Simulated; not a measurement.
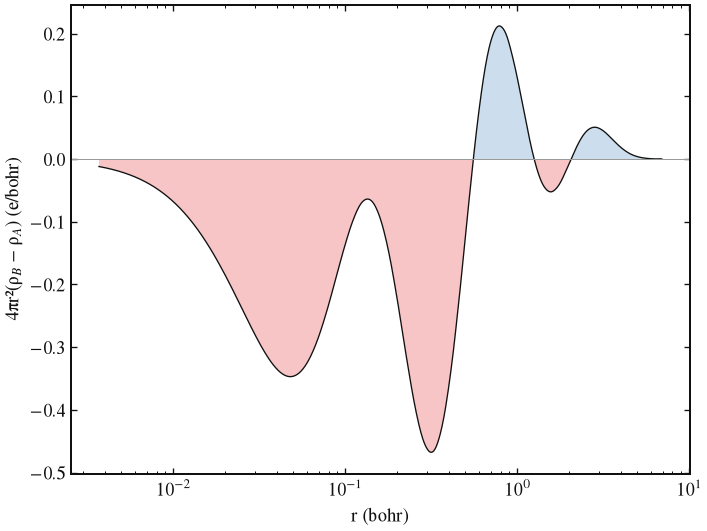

Two nuclei with the same 12 electrons, [Ne] 3s2, were computed: Z = 13.6 with 12 electrons; Z = 13.8 with 12 electrons. Method: scalar-relativistic Kohn-Sham, SCAN, spin-unpolarised, spherical densities, finite nucleus; computed with the in-house radial solver.

The plot shows the radial density of run B less that of run A; on the logarithmic r axis, areas aren't charges.

**Assign A and B and describe the change of the density.**

A is Z = 13.8 with 12 electrons; B is Z = 13.6 with 12 electrons. B holds 0.17 electrons more than A where the difference is positive (most at r = 0.78 bohr) and 0.17 electrons fewer where it is negative (most at r = 0.32 bohr), with no net change. The larger nuclear charge draws every shell in.

Of two timed runs behind this, the shorter needed 0.12 s of wall time and the longer 0.13 s, on one thread (processor not recorded).
